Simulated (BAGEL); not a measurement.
# One shape, several levels: quartet CH4N

We compute a comparison of 4 runs (UHF/3-21G, ROHF/6-31G*, ROHF/def2-TZVP, FCI/STO-3G) of quartet CH4N. 

The calculation is run with BAGEL 1.2.2.

## Step 1: The molecule

The species is CH4N (6 atoms), meant as a quartet with charge 0. As SMILES of the parent species, `C[NH]`. The shape is that of a PBE0-D4/def2-TZVP optimisation. That shape belongs to the parent species and isn't relaxed for this state.

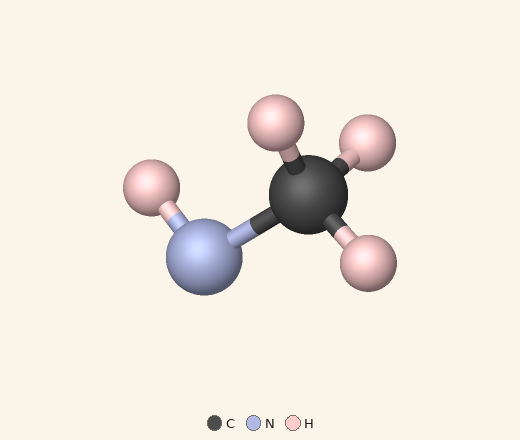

The structure, seen from a chosen angle (carbon dark grey, nitrogen light blue, hydrogen pink).

## Step 2: The energy at UHF/3-21G (density fitting with qzvpp-jkfit) (run 1)

input.json

```json
{ "bagel" : [

{
  "title" : "molecule",
  "basis" : "3-21g",
  "df_basis" : "qzvpp-jkfit",
  "angstrom" : true,
  "geometry" : [
    { "atom" : "C", "xyz" : [      -0.068100,      -0.273300,      -0.237300 ] },
    { "atom" : "N", "xyz" : [      -0.284200,       0.423100,       0.992400 ] },
    { "atom" : "H", "xyz" : [      -0.267300,       0.373500,      -1.106000 ] },
    { "atom" : "H", "xyz" : [      -0.712900,      -1.151300,      -0.303700 ] },
    { "atom" : "H", "xyz" : [       0.978900,      -0.597100,      -0.342200 ] },
    { "atom" : "H", "xyz" : [       0.353600,       1.225100,       0.996700 ] }
  ]
},

{ "title" : "uhf", "nopen" : 3 },

{ "title" : "print", "file" : "orbitals.molden", "orbitals" : true }

]}
```

Launch:

```
$ BAGEL_NUM_THREADS=1 BAGEL input.json > input.out
```

What it wrote:

```text
* using 1 threads per process

  ===============================================================
  ===============================================================

  *** Geometry ***

  { "atom" : "C", "xyz" : [     -0.128690,     -0.516462,     -0.448432 ] },
  { "atom" : "N", "xyz" : [     -0.537060,      0.799543,      1.875364 ] },
  { "atom" : "H", "xyz" : [     -0.505124,      0.705813,     -2.090037 ] },
  { "atom" : "H", "xyz" : [     -1.347186,     -2.175642,     -0.573910 ] },
  { "atom" : "H", "xyz" : [      1.849853,     -1.128355,     -0.646664 ] },
  { "atom" : "H", "xyz" : [      0.668207,      2.315103,      1.883490 ] },

  Number of auxiliary basis functions:      224

  Since a DF basis is specified, we compute 2- and 3-index integrals:
    o Being stored without compression. Storage requirement is 0.001 GB

  Number of basis functions:       26
  Number of electrons      :       17

    * METHOD: MOLECULE                             0.03

  *** Open-shell HF ***

  === Nuclear Repulsion ===
    36.2693615840

      * DIIS with orbital gradients will be used.

  === UHF iteration (3-21g) ===
      0        -93.66577796          0.03970349           0.00
      1        -93.72584043          0.01748050           0.00
      2        -93.74992707          0.01268601           0.00
      3        -93.76070190          0.00795574           0.00
      4        -93.77562022          0.00357214           0.00
      5        -93.77748231          0.00180036           0.00
      6        -93.77851186          0.00070449           0.00
      7        -93.77867803          0.00044814           0.00
      8        -93.77872034          0.00024730           0.00
      9        -93.77872879          0.00013156           0.00
     10        -93.77873088          0.00003678           0.00
     11        -93.77873097          0.00001143           0.00
     12        -93.77873100          0.00000517           0.00
     13        -93.77873102          0.00000295           0.00
     14        -93.77873102          0.00000145           0.00
     15        -93.77873102          0.00000065           0.00
     16        -93.77873102          0.00000027           0.00
     17        -93.77873102          0.00000013           0.00
     18        -93.77873102          0.00000007           0.00
     19        -93.77873102          0.00000003           0.00
     20        -93.77873102          0.00000001           0.00
     21        -93.77873102          0.00000000           0.00
    * SCF iteration converged.

    * S^2 (UHF) is 3.7635

    * Permanent dipole moment:
           (    0.607732,     1.273802,     0.656023) a.u.

    * METHOD: UHF                                  0.13

    * METHOD: PRINT                                0.00

  ===============================================================
```

It took 0.32 s on 1 thread of Arm Neoverse V2, shared host.

## Step 3: A single-point energy at ROHF/6-31G(d) (density fitting with qzvpp-jkfit, spherical functions) (run 2)

job.json

```json
{ "bagel": [

{
  "title": "molecule",
  "basis": "6-31gs.json",
  "df_basis": "qzvpp-jkfit",
  "angstrom": true,
  "geometry": [
    { "atom": "C", "xyz": [   -0.068100,   -0.273300,   -0.237300 ] },
    { "atom": "N", "xyz": [   -0.284200,    0.423100,    0.992400 ] },
    { "atom": "H", "xyz": [   -0.267300,    0.373500,   -1.106000 ] },
    { "atom": "H", "xyz": [   -0.712900,   -1.151300,   -0.303700 ] },
    { "atom": "H", "xyz": [    0.978900,   -0.597100,   -0.342200 ] },
    { "atom": "H", "xyz": [    0.353600,    1.225100,    0.996700 ] }
  ]
},
{ "title": "rohf", "nopen": 3 },
{ "title": "print", "file": "orbitals.molden", "orbitals": true }

]}
```

The basis set 6-31G* is read from a file made from the Basis Set Exchange's data (not shown).

Launch:

```
$ BAGEL_NUM_THREADS=1 BAGEL job.json > job.out
```

What it wrote:

```text
* using 1 threads per process

  ===============================================================
  ===============================================================

  *** Geometry ***

  { "atom" : "C", "xyz" : [     -0.128690,     -0.516462,     -0.448432 ] },
  { "atom" : "N", "xyz" : [     -0.537060,      0.799543,      1.875364 ] },
  { "atom" : "H", "xyz" : [     -0.505124,      0.705813,     -2.090037 ] },
  { "atom" : "H", "xyz" : [     -1.347186,     -2.175642,     -0.573910 ] },
  { "atom" : "H", "xyz" : [      1.849853,     -1.128355,     -0.646664 ] },
  { "atom" : "H", "xyz" : [      0.668207,      2.315103,      1.883490 ] },

  Number of auxiliary basis functions:      224

  Since a DF basis is specified, we compute 2- and 3-index integrals:
    o Being stored without compression. Storage requirement is 0.002 GB

  Number of basis functions:       36
  Number of electrons      :       17

    * METHOD: MOLECULE                             0.03

  *** Open-shell HF ***

  === Nuclear Repulsion ===
    36.2693615840

      * DIIS with orbital gradients will be used.

  === ROHF iteration (6-31gs.json) ===
      0        -94.15530923          0.04470593           0.01
      1        -94.23013855          0.02871721           0.01
      2        -94.27001615          0.02042925           0.01
      3        -94.28866135          0.00778139           0.01
      4        -94.30353276          0.00364140           0.01
      5        -94.30650707          0.00154920           0.01
      6        -94.30718397          0.00063779           0.01
      7        -94.30732046          0.00015965           0.01
      8        -94.30737821          0.00009262           0.01
      9        -94.30737260          0.00004714           0.01
     10        -94.30737773          0.00002915           0.01
     11        -94.30737625          0.00001372           0.01
     12        -94.30737665          0.00000582           0.01
     13        -94.30737598          0.00000159           0.01
     14        -94.30737598          0.00000059           0.01
     15        -94.30737593          0.00000024           0.01
     16        -94.30737592          0.00000009           0.01
     17        -94.30737592          0.00000005           0.01
     18        -94.30737592          0.00000003           0.01
     19        -94.30737592          0.00000002           0.01
     20        -94.30737592          0.00000001           0.01
    * SCF iteration converged.

    * S^2 (ROHF) is 3.7500

    * Permanent dipole moment:
           (    0.693465,     1.323857,     0.582446) a.u.

    * METHOD: ROHF                                 0.17

    * METHOD: PRINT                                0.00

  ===============================================================
```

Run time: 0.36 s. Hardware: 1 thread of Arm Neoverse V2, shared host.

Run 3 isn't shown in full; the table further down has it.

## Step 4: The energy at FCI/STO-3G (density fitting with qzvpp-jkfit) (run 4)

job.json

```json
{ "bagel" : [

{
  "title" : "molecule",
  "basis" : "sto-3g",
  "df_basis" : "qzvpp-jkfit",
  "angstrom" : "true",
  "geometry" : [
    { "atom" : "C", "xyz" : [      -0.068100,      -0.273300,      -0.237300 ] },
    { "atom" : "N", "xyz" : [      -0.284200,       0.423100,       0.992400 ] },
    { "atom" : "H", "xyz" : [      -0.267300,       0.373500,      -1.106000 ] },
    { "atom" : "H", "xyz" : [      -0.712900,      -1.151300,      -0.303700 ] },
    { "atom" : "H", "xyz" : [       0.978900,      -0.597100,      -0.342200 ] },
    { "atom" : "H", "xyz" : [       0.353600,       1.225100,       0.996700 ] }
  ]
},

{
  "title" : "hf",
  "charge" : 1
},

{
  "title" : "fci",
  "nstate" : 1,
  "ncore" : 2,
  "nspin" : 3
}

]}
```

Launch:

```
$ BAGEL_NUM_THREADS=1 BAGEL job.json > job.out
```

What it wrote:

```text
* using 1 threads per process

  ===============================================================
  ===============================================================

  *** Geometry ***

  { "atom" : "C", "xyz" : [     -0.128690,     -0.516462,     -0.448432 ] },
  { "atom" : "N", "xyz" : [     -0.537060,      0.799543,      1.875364 ] },
  { "atom" : "H", "xyz" : [     -0.505124,      0.705813,     -2.090037 ] },
  { "atom" : "H", "xyz" : [     -1.347186,     -2.175642,     -0.573910 ] },
  { "atom" : "H", "xyz" : [      1.849853,     -1.128355,     -0.646664 ] },
  { "atom" : "H", "xyz" : [      0.668207,      2.315103,      1.883490 ] },

  Number of auxiliary basis functions:      224

[... 21 lines left out ...]
    * SCF iteration converged.
[... 1 line left out ...]
    * Permanent dipole moment:
[... 71 lines left out ...]
     * ci vector, state   0, <S^2> = 3.7500
       22222aaa....     0.7514402283
       222a22aa....    -0.4245813495
       22a222aa....    -0.3670595098
       2222aa2a....     0.0909675693
       22a222a...a.    -0.0730793942
       22a222a.a...     0.0692107741
       a22222aa....    -0.0564975885

    * METHOD: FCI                                 23.86

  ===============================================================
```

Wall time 24 s (1 thread of Arm Neoverse V2, shared host); peak memory 0.64 GiB.

## Step 5: Overview of the runs

| run | level | start charge | start multiplicity | energy (Eh) | dipole moment (D) | ⟨S²⟩ | wall time |
| --- | --- | --- | --- | --- | --- | --- | --- |
| 1 | UHF/3-21G (density fitting with qzvpp-jkfit) | – | – | -93.778731 | 3.96 | 3.764 | 0.32 s |
| 2 | ROHF/6-31G* (density fitting with qzvpp-jkfit, spherical functions) | – | – | -94.307376 | 4.08 | 3.750 | 0.36 s |
| 3 | ROHF/def2-TZVP (density fitting with qzvpp-jkfit) | – | – | -94.386536 | 4.92 | 3.750 | 0.91 s |
| 4 | FCI/STO-3G (density fitting with qzvpp-jkfit) | 1 | 1 | -93.069198 | – | – | 24 s |

## Step 6: Outcome

| quantity | value |
| --- | --- |
| run 4: total energy | -93.06920 Eh |

In words: Over runs 1, 2, 3 the dipole moment (its size) runs from 3.96 D (UHF/3-21G) to 4.92 D (ROHF/def2-TZVP). The two ends differ in method and basis. In run 4 the basis is minimal, so the values are rough. All runs together took 26 s, the longest 24 s.
